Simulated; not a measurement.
Run report: P, field-gradient calculation

System: P (Fd-3m, 2 atoms in the cell).
Method: DFT, PBE, all-electron PAW with datasets made for the crystal, scalar-relativistic, no spin polarisation.

Its volume is 1.06 times that of the source entry. It belongs to a series of runs on one base structure; here: volume scaled by 1.06, crystal datasets. Figures and captions count atoms from 1; the log counts them from 0 in places.

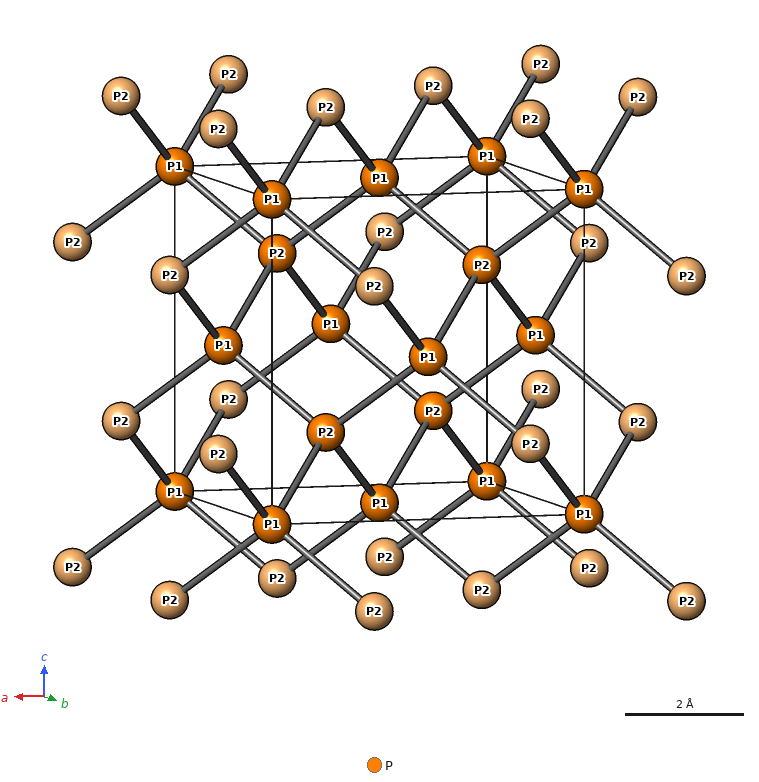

Fig. 1: The structure as given in the input (ball-and-stick view of the cell 4 times as large as that of the calculation, set on its symmetry axes, seen at an oblique angle; neighbours outside the cell are drawn fainter; atoms are numbered from 1 in the order of the input).

### Input file
```yaml
crystal:
  lattice:
    - [0.0, 2.7938940876, 2.7938940876]
    - [2.7938940876, 0.0, 2.7938940876]
    - [2.7938940876, 2.7938940876, 0.0]
  atoms:
    - { symbol: P, position: [0.0, 0.0, 0.0] }
    - { symbol: P, position: [0.25, 0.25, 0.25] }
kpoints:
  mp_grid: { grid: [11, 11, 11] }
scf:
  occupations: { method: fermi_dirac, width: 0.08 }
hamiltonian:
  xc: pbe
  pseudopotentials: { kind: all_electron, datasets: crystal }
output:
  forces: true
  stress: true
  eigenvalues: true
  efg: { contact_densities: true }
```

Run on 1 thread of an Arm (aarch64) CPU, shared host.

### What the program printed
```
hamiltonian.pseudopotentials.datasets: crystal makes datasets for this crystal and solves the spheres of its atoms anew in each pass: cutoff 200.0 eV, the density's 800.0 eV; recipe 30d31622f910.33, for an error of 0.50 meV an atom under PBE, 1.0 meV for the cell; an energy difference from a run of another recipe may be off by several times the error for the cell, under r2SCAN by more, where some 0.1 meV an atom stays at smaller errors; P in spheres of 1.207 Å, 5 of its electrons in bands
Engine: dft, aarch64-unknown-linux-gnu
Pseudopotentials: kind: all_electron
Pseudopotential: P, paw, valence charge 5, recommended cutoff 200 eV (normal), crystal/all_electron/pbe/scalar/gaussian/P, Koelling and Harmon's equation, gaussian nucleus
Functional definition: PBE
  parameter kappa = 0.804
  parameter beta = 0.06672455060314922
  exchange = pbe_x(kappa = kappa, mu = beta*pi^2/3)
  correlation = pbe_c(beta = beta)
Crystal: 2 atoms, lattice volume = 43.617 Å³
Basis set: ecut = 200 eV, 283 PW (Γ), exchange–correlation on 40×40×40 points (8 copies of the dense FFT grid, shifted against one another)
Bands: 9, of which v1, the nominal top of the filled ones, is band 5 counted from 1 (4 counted from 0)
Symmetry: 48 space group operations
Space group: Fd-3m (ITA 227), of the structure as read, at distance tolerance 3.5e-5 Å
k-points: 56 of 1331
Non-local potential: P, projectors of the file, l = 0: 1, l = 1: 1
PAW form: soft (Blöchl's): semilocal exchange-correlation on the pseudo side does not see the compensation charge
PAW one-centre angular grid: P, 110 points (default); XC on its mesh's 1949 points in the sphere
Initial density: superposition of atomic densities (neutral atoms: chi_scale 0, normalization atom)
Initial wavefunctions: pseudopotential atomic-orbital guess
Functional: x = pbe(κ = 0.804, μ = 0.2195149727645171), c = pbe(β = 0.06672455060314922)
iter 1 solved again at ethr=1.75e-3 eV; its pass at ethr=1.00e-1 eV (dr2=1.75e-1 eV) is discarded
SCF iter   1: F=—  HF=-18616.900340 eV  |F-HF|=—  |Δ(HF+E_count)|=         —  Δρ=2.51e-2  dr2=2.08e-1  ethr=1.75e-3  ⟨swp⟩=4.2  Hψ=3456  notcnv=0
preconditioner: auto → none  [metal: Δε(μ)=0.050 eV  Ē_g=9.754 eV  σ=0.080 eV  W_gap=0.15  n_scr=8 (ndim 8)  ℏωp=17.8 eV  f_vac=0.000  D(μ)=0.97/eV (n_scr^D=8)  sad-step TF]
SCF iter   2: F=—  HF=-18616.883110 eV  |F-HF|=—  |Δ(HF+E_count)|=   1.72e-2  Δρ=1.51e-2  dr2=8.26e-2  ethr=1.75e-3  ⟨swp⟩=2.1  Hψ=871  notcnv=0  defer=1
iter 3 solved again at ethr=3.43e-6 eV; its pass at ethr=8.26e-4 eV (dr2=3.43e-4 eV) is discarded
SCF iter   3: F=—  HF=-18616.867810 eV  |F-HF|=—  |Δ(HF+E_count)|=   1.53e-2  Δρ=1.17e-3  dr2=4.15e-4  ethr=3.43e-6  ⟨swp⟩=3.2  Hψ=2763  notcnv=0
SCF iter   4: F=—  HF=-18616.867889 eV  |F-HF|=—  |Δ(HF+E_count)|=   7.83e-5  Δρ=3.10e-4  dr2=3.24e-5  ethr=3.43e-6  ⟨swp⟩=2.6  Hψ=862  notcnv=0  defer=1
SCF iter   5: F=—  HF=-18616.867899 eV  |F-HF|=—  |Δ(HF+E_count)|=   1.00e-5  Δρ=2.84e-5  dr2=1.73e-7  ethr=3.24e-7  ⟨swp⟩=2.8  Hψ=884  notcnv=0  defer=1
SCF iter   6: F=-18616.867900 eV  HF=-18616.867900 eV  |F-HF|=1.64e-8  |Δ(HF+E_count)|=   1.41e-6  Δρ=1.19e-5  dr2=2.73e-8  ethr=1.73e-9  ⟨swp⟩=3.7  Hψ=1174  notcnv=0
1 of the run's printed levels, from 14.21 eV on, may lie off, as they stand: their residual norms reach 0.0010 eV (residual_norms_ev in the JSON report holds each one's)
SCF 1 converged in 6 iterations: F = -18616.867890 eV  dr2 = 2.73e-8
  Residual-converged pass: ⟨swp⟩=3.7  Hψ=1123  notcnv=0  max |occ|·‖R‖ = 5.1e-6 eV (tolerance 5.3e-6 eV)  dr2=2.86e-8  dr2_onsite=2.07e-8  max |Δocc| = 1.9e-9
  greatest PAW one-centre occupation: 0.737 electrons in one spin orbital (limit 2), on the P atom at site 1 (counted from 0), in its partial waves of l = 0
```

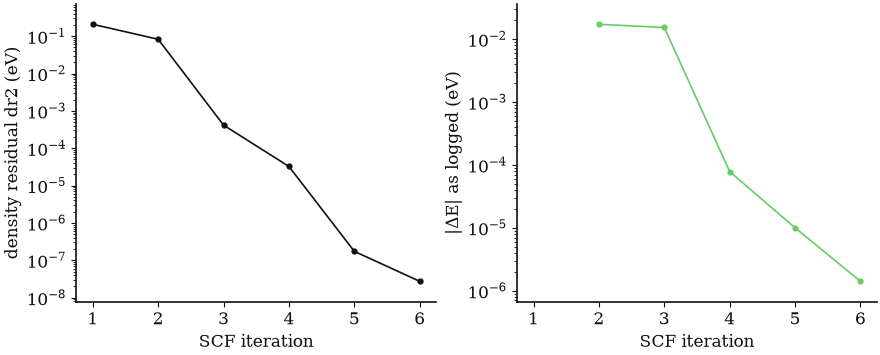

Fig. 2: Convergence of the self-consistent field: density residual dr2 and size of the energy change against the SCF iteration. The residual falls at every step.

```
SCF converged after 6 iterations
Free energy (F): -18616.867890 eV
Harris-Foulkes:  -18616.867890 eV  (|F-HF|=1.64e-8)
Internal energy: -18616.846352 eV  (E = F + TS)
E sigma→0 (E₀):  -18616.857121 eV
Entropy (-TS):   -0.021538 eV (-10.769 meV/atom)
Past the cutoff: the bands carry plane waves up to 1.75 times it, of which those up to 1.5 times it add -0.000179 eV an atom, each by itself; the spheres take 0.000127 eV an atom off the energy for waves past 1.75 times it
By the cutoff:   a pressure is off by up to 0.005 GPa (1.2 times the spheres' own share and the shells' term, over an atom's volume, and 0.004 GPa: a bound that held against runs at twice the plane waves)
Past the cutoffs: a stress includes 0.0007 GPa for waves and charges beyond them, in addition to the slope of what the spheres take
In the spheres:  the bands' charges fall short by 1.4e-6 e at most (sound up to 1e-3)
Fermi energy:    7.053164 eV
--- Per-component energies (eV) ---
  E_band       = 7.205526
  E_kinetic    = 137.647092
  E_local      = -82.595520  (includes V_loc(G=0)·N_el)
  E_nonlocal   = 6.455893
  E_hartree    = 36.161853
  E_xc         = -105.011798
  E_vxc        = -135.699125  (∫ρ·V_xc dr)
  E_paw        = -18591.608734  (= ΣΔE_a)
  E_vpaw       = -320.072497  (= ΣTr[D̂ρ^β])
  E_ewald      = -347.042424
  E_smearing   = -0.021538  (= −TS)
  E_closure    = 329.147285  (closes the sum)
  Σ components = -18616.867890   (vs F -18616.867890, Δ=0.00e0)
  The terms above E_closure are by the made datasets' own strengths, without shells solved beside the bands.
--- Forces (eV/Å), atoms counted from 1 ---
  atom   1  P     -0.00000000    -0.00000000     0.00000000
  atom   2  P     -0.00000000    -0.00000000    -0.00000000
  max |Σ_I F_I| component: 6.66e-16 eV/Å
--- Stress (GPa, compression-positive) ---
       -2.293044       0.000000       0.000000
        0.000000      -2.293044      -0.000000
        0.000000      -0.000000      -2.293044
  P = ⅓ Tr σ = -2.2930 GPa (-22.930 kbar)
--- PAW observables at the nuclei: V_zz in 10²¹ V/m², potentials from the cell's mean, atoms counted from 1 ---
  atom   1  P  V_zz =    +0.000000   η = 0.0000   by run symmetry: forbidden
            electrostatic potential = -1491.219287 V   contact ρ = 16047.200776 e/Å³
  atom   2  P  V_zz =    +0.000000   η = 0.0000   by run symmetry: forbidden
            electrostatic potential = -1491.219287 V   contact ρ = 16047.200776 e/Å³
--- Band table (eV; the first three rows and the last of 56) ---
  k-point 0: bands = ["-7.3918", "3.2427", "4.2516", "4.2516", "4.2516", "7.2889", "7.2889", "7.2889", "13.0221"]
  k-point 1: bands = ["-7.3029", "2.2569", "4.1341", "4.1341", "4.8809", "7.4686", "7.4686", "7.5376", "13.3787"]
  k-point 2: bands = ["-7.0421", "0.8542", "3.8712", "3.8712", "5.1558", "7.8728", "7.8728", "8.4555", "13.4402"]
  k-point 55: bands = ["-4.3083", "-3.6405", "1.3410", "1.8229", "7.8537", "8.8774", "9.8875", "9.9841", "13.5827"]
  guard bands above this table: 0 of the run's 9 bands, where the rule asks 2: the bands that hold charge and the lowest empty level above them stay in the table. A level can be missing at the table's top as with no guard band: raise scf.n_extra_bands
```

### Summary

- outcome: converged
- space group (tolerance 0.01 Å): Fd-3m (227)
- electrons in bands (core shells apart): 10
- free energy: −18616.8679 eV
- Fermi energy: 7.053 eV
- pressure: −2.29 GPa
- field gradient V_zz (10²¹ V/m²): zero at all sites
- largest force (length of the vector): under 0.001 eV/Å
- wall time: 2.3 s
- peak memory: 0.26 GiB

### Remarks

Warnings of the run: some printed levels are not accurate.
